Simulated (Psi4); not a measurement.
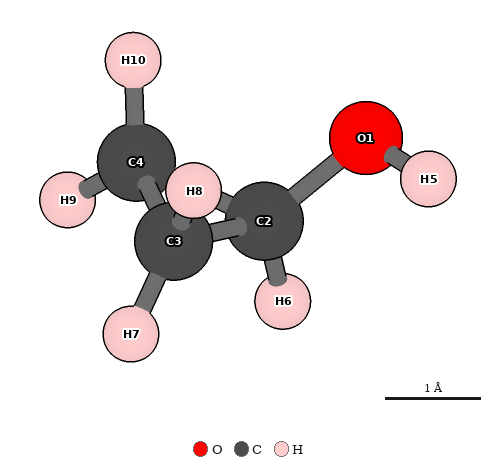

*The input geometry (ball-and-stick view, seen at a tilt; atoms are numbered from 1 in the order of the input).*

Bond lengths as drawn: C–C 1.48 to 1.51 Å, C–H 1.08 to 1.09 Å, C–O 1.39 Å and H–O 0.96 Å.

## C3H6O: single-point calculation

- system: C3H6O, multiplicity 3
- method: MP3/6-31G*, UHF (Psi4 1.11)

The run did not end well. The geometry is that of the parent species in another charge or spin state. The geometry comes from this level: PBE0-D4/def2-TZVP.

### Input file (c3h6o.py)
```python
import psi4

psi4.set_memory(2200000000)
psi4.set_num_threads(1)
psi4.core.set_output_file('c3h6o.out', False)

molecule = psi4.geometry("""
0 3
O     -0.629730     1.024550    -1.228680
C     -0.551460     0.357980    -0.008220
C      0.184610    -0.941840     0.071850
C      0.787530     0.320620     0.629880
H     -1.263000     0.560590    -1.782990
H     -1.414620     0.488780     0.641340
H     -0.170770    -1.699780     0.759090
H      0.608360    -1.318730    -0.850920
H      0.854450     0.438620     1.703810
H      1.594630     0.769200     0.064850
units angstrom
symmetry c1
""")

psi4.set_options({
    'basis': '6-31G*',
    'reference': 'uhf',
    'puream': True,
    'e_convergence': 1e-09,
    'd_convergence': 1e-06,
    'scf_type': 'pk',
    'num_frozen_docc': 4,
    'maxiter': 150,
    'mp_type': 'conv',
    'damping_percentage': 30,
    'guess': 'sap',
})

e_tot, wfn = psi4.energy("mp3", return_wfn=True)
print('E =', round(e_tot, 9))
for k, v in sorted(psi4.core.scalar_variables().items()):
    print(f'{k:45s} {v:18.10f}')
```

Run on 1 thread of Intel Xeon (Granite Rapids), 64 GiB of memory available, shared host.

Run as:
```bash
python c3h6o.py
```

### Log
```
=> Loading Basis Set <=

    Name: 6-31G*
    Role: ORBITAL
    Keyword: BASIS

         ---------------------------------------------------------
                                   SCF
                              UHF Reference
                        1 Threads,   2098 MiB Core
         ---------------------------------------------------------

  ==> Geometry <==

    Molecular point group: c1
    Full point group: C1

    Geometry (in Angstrom), charge = 0, multiplicity = 3:

       Center              X                  Y                   Z               Mass
    ------------   -----------------  -----------------  -----------------  -----------------
         O           -0.546796211158     0.809852686947    -1.042759993315    15.994914619570
         C           -0.468526211158     0.143282686947     0.177700006685    12.000000000000
         C            0.267543788842    -1.156537313053     0.257770006685    12.000000000000
         C            0.870463788842     0.105922686947     0.815800006685    12.000000000000
         H           -1.180066211158     0.345892686947    -1.597069993315     1.007825032230
         H           -1.331686211158     0.274082686947     0.827260006685     1.007825032230
         H           -0.087836211158    -1.914477313053     0.945010006685     1.007825032230
         H            0.691293788842    -1.533427313053    -0.664999993315     1.007825032230
         H            0.937383788842     0.223922686947     1.889730006685     1.007825032230
         H            1.677563788842     0.554502686947     0.250770006685     1.007825032230

  Running in c1 symmetry.

  Rotational constants: A =      0.56515  B =      0.23271  C =      0.20068 [cm^-1]
  Rotational constants: A =  16942.70021  B =   6976.32884  C =   6016.36416 [MHz]
  Nuclear repulsion =  124.895450497673778

  Charge       = 0
  Multiplicity = 3
  Electrons    = 32
  Nalpha       = 17
  Nbeta        = 15

  ==> Algorithm <==

  SCF Algorithm Type is PK.
  DIIS enabled.
  MOM disabled.
  Fractional occupation disabled.
  Guess Type is SAP.
  Energy threshold   = 1.00e-09
  Density threshold  = 1.00e-06
  Integral threshold = 1.00e-12

  ==> Primary Basis <==

  Basis Set: 6-31G*
    Blend: 6-31G*
    Number of shells: 36
    Number of basis functions: 68
    Number of Cartesian functions: 72
    Spherical Harmonics?: true
    Max angular momentum: 2

  ==> Integral Setup <==

  Using in-core PK algorithm.
   Calculation information:
      Number of atoms:                  10
      Number of AO shells:              36
      Number of primitives:             84
      Number of atomic orbitals:        72
      Number of basis functions:        68

      Integral cutoff                 1.00e-12
      Number of threads:                 1

  Performing in-core PK
  Using 5506062 doubles for integral storage.
  We computed 219190 shell quartets total.
  Whereas there are 222111 unique shell quartets.

  ==> DiskJK: Disk-Based J/K Matrices <==

    J tasked:                  Yes
    K tasked:                  Yes
    wK tasked:                  No
    Memory [MiB]:             1573
    Schwarz Cutoff:          1E-12

  Minimum eigenvalue in the overlap matrix is 4.7253148092E-03.
  Reciprocal condition number of the overlap matrix is 8.7143056727E-04.
    Using symmetric orthogonalization.

  ==> Pre-Iterations <==

  ==> SAP guess <==

   => Molecular Quadrature <=

    Radial Scheme          =       TREUTLER
    Pruning Scheme         =           NONE
    Nuclear Scheme         =       TREUTLER

    Blocking Scheme        =         OCTREE
    BS radius alpha        =              1
    Pruning alpha          =              1
    Radial Points          =             75
    Spherical Points       =            302
    Total Points           =         213333
    Total Blocks           =           1630
    Max Points             =            256
    Max Functions          =             68
    Weights Tolerance      =       1.00E-15

   -------------------------------------------------------
    Irrep   Nso     Nmo     Nalpha   Nbeta   Ndocc  Nsocc
   -------------------------------------------------------
     A         68      68      17      15      15       2
   -------------------------------------------------------
    Total      68      68      17      15      15       2
   -------------------------------------------------------

  ==> Iterations <==

                        Total Energy        Delta E     RMS |[F,P]|

   @UHF iter   1:  -188.73732533483141   -1.88737e+02   3.32110e-02 DIIS/ADIIS
   @UHF iter   2:  -188.58036457125706    1.56961e-01   2.99942e-02 DIIS/ADIIS/DAMP=30%
   @UHF iter   3:  -188.88317198214324   -3.02807e-01   5.69423e-03 DIIS/ADIIS/DAMP=30%
   @UHF iter   4:  -190.89162606457757   -2.00845e+00   6.35219e-03 DIIS/ADIIS/DAMP=30%
   @UHF iter   5:  -191.47724582277468   -5.85620e-01   3.75658e-03 DIIS/ADIIS/DAMP=30%
   @UHF iter   6:  -191.49507479533071   -1.78290e-02   3.10640e-03 DIIS/ADIIS/DAMP=30%
   @UHF iter   7:  -191.58547245960611   -9.03977e-02   2.41705e-03 DIIS/ADIIS/DAMP=30%
   @UHF iter   8:  -191.59255332626438   -7.08087e-03   1.74640e-03 DIIS/ADIIS/DAMP=30%
   @UHF iter   9:  -191.56369621689825    2.88571e-02   8.61292e-04 DIIS/ADIIS/DAMP=30%
   @UHF iter  10:  -191.61845370242253   -5.47575e-02   5.80155e-04 DIIS/ADIIS/DAMP=30%
[... 130 lines of further cycles ...]
   @UHF iter 141:  -191.63151861385398   -3.13861e-04   4.07173e-05 DIIS/DAMP=30%
   @UHF iter 142:  -191.63133165401160    1.86960e-04   7.04527e-05 DIIS/DAMP=30%
   @UHF iter 143:  -191.63100386483711    3.27789e-04   1.06441e-04 DIIS/ADIIS/DAMP=30%
   @UHF iter 144:  -191.63121648757630   -2.12623e-04   6.03119e-05 DIIS/DAMP=30%
   @UHF iter 145:  -191.63140219816273   -1.85711e-04   4.21541e-05 DIIS/DAMP=30%
   @UHF iter 146:  -191.63137303343549    2.91647e-05   8.73739e-05 DIIS/DAMP=30%
   @UHF iter 147:  -191.63129417251491    7.88609e-05   8.49846e-05 DIIS/DAMP=30%
   @UHF iter 148:  -191.63115112464391    1.43048e-04   8.84701e-05 DIIS/DAMP=30%
   @UHF iter 149:  -191.63114862199430    2.50265e-06   6.03417e-05 DIIS/DAMP=30%
   @UHF iter 150:  -191.63111077147673    3.78505e-05   1.15203e-04 DIIS/ADIIS/DAMP=30%

PsiException: Could not converge SCF iterations in 150 iterations.

  Failed to converge.
```

### Standard output
```
psi4.driver.p4util.exceptions.SCFConvergenceError: Could not converge SCF iterations in 150 iterations.
```

### What the run reported

| quantity | value |
| --- | --- |
| outcome | not converged |
| wall time | 5.1 s |
| peak memory | 0.23 GiB |

The run did not converge: “psi4.driver.p4util.exceptions.SCFConvergenceError: Could not converge SCF iterations in 150 iterations.” Its last values are not results.
